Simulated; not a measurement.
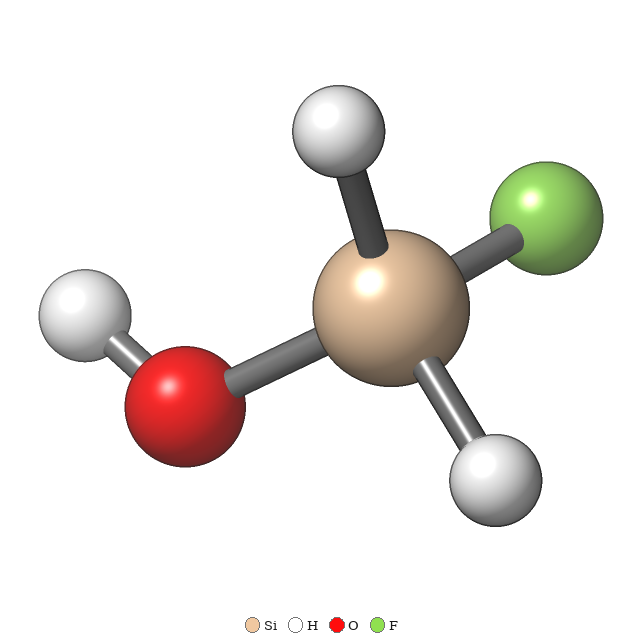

A ball-and-stick model of a molecule. Every bond is drawn as one stick, whatever its order.

> Count the atoms of each element.

FH3OSi, 6 atoms: 1 fluorine, 3 hydrogen, 1 oxygen and 1 silicon.

> How many bonds of each kind are drawn?

2 Si–H, 1 F–Si, 1 O–Si, 1 O–H. Sticks follow a distance rule.

> How many atoms are distinct by symmetry?

6: 1 Si, 1 H, 1 H, 1 O, 1 F, 1 H.

More results for the same structure follow; atom numbers are the same in all pictures, views and colours differ. The geometry was computed by an optimisation with PBE0-D4/def2-TZVP.

### Shape

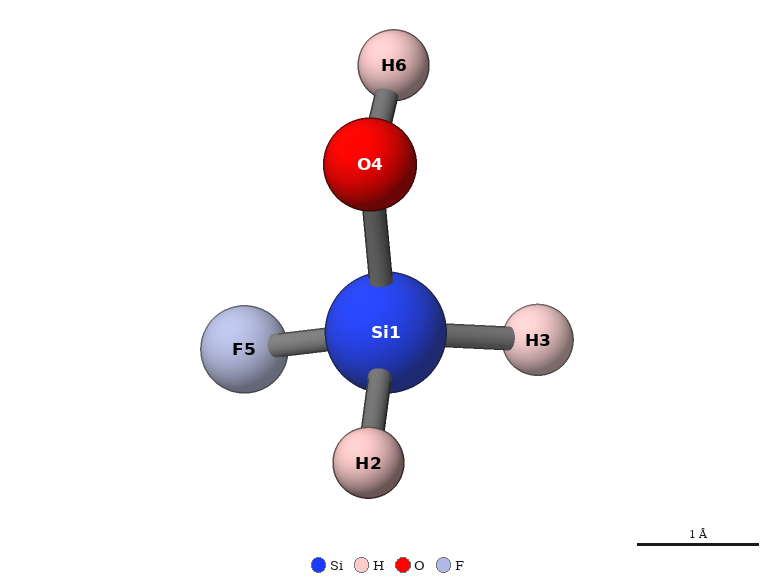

Numbered structure.

Which atoms are bonded, and how long are the bonds?

| bond | length (Å) |
| --- | --- |
| Si1–H2 | 1.474 |
| Si1–H3 | 1.482 |
| Si1–O4 | 1.630 |
| Si1–F5 | 1.596 |
| O4–H6 | 0.958 |

### Electronic properties

Properties computed with RKS PBE0-D4/def2-TZVPP.

> Give the HOMO energy (Kohn–Sham orbital) at this level.

−9.32 eV.

> What is the LUMO energy (Kohn–Sham orbital)?

0.37 eV.

### Vibrations

Harmonic vibrations computed with RKS PBE0-D4/def2-TZVP at a stationary point of the same level.

> How many vibrational modes are there, and where do they lie?

12 modes: 242, 335, 646, 759, 833, 874, 916, 968, 987, 2243, 2288, 3928 cm⁻¹.

### Dipole moment

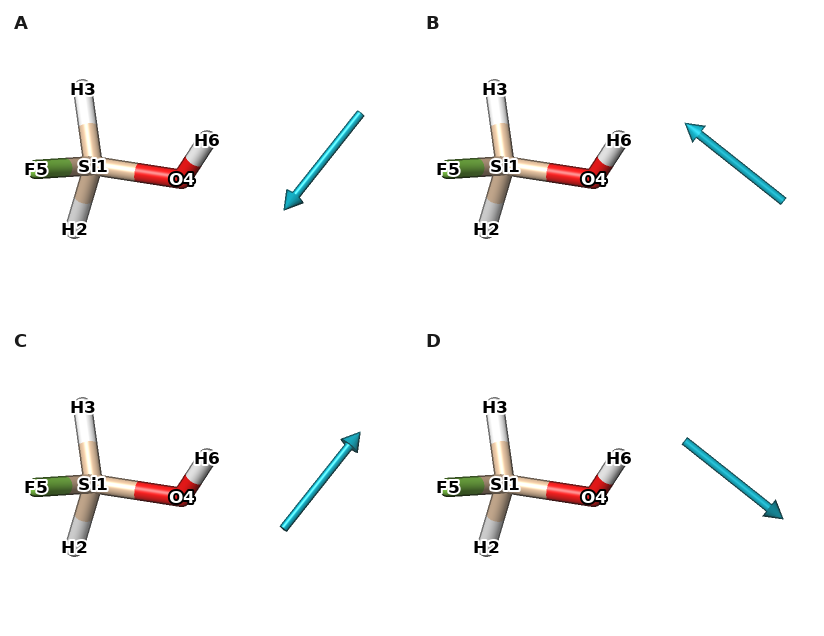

The same molecule four times, each with an arrow. Level of theory: RKS PBE0-D4/def2-TZVP.

> Which arrow points along the dipole moment, from the negative to the positive end?

C. The dipole moment is 1.63 D; it points from the side of H2, F5 to the side of H6 (the outermost atoms at the two ends).

Wall time of the runs with 6 atoms in the input: PBE0-D4/def2-TZVPP, 0.45 s; PBE0-D4/def2-TZVP relaxation, 3.2 s; PBE0-D4/def2-TZVP vibrational analysis, 11 s. They ran on 4 threads of Intel Xeon 6975P-C. Launch command: `dft run in.yaml --threads 4 --pin off --events-out ev --progress --plain --max-ram 9574MiB`. Each time covers all that its run computed. The hosts were shared, and the program was a development build.
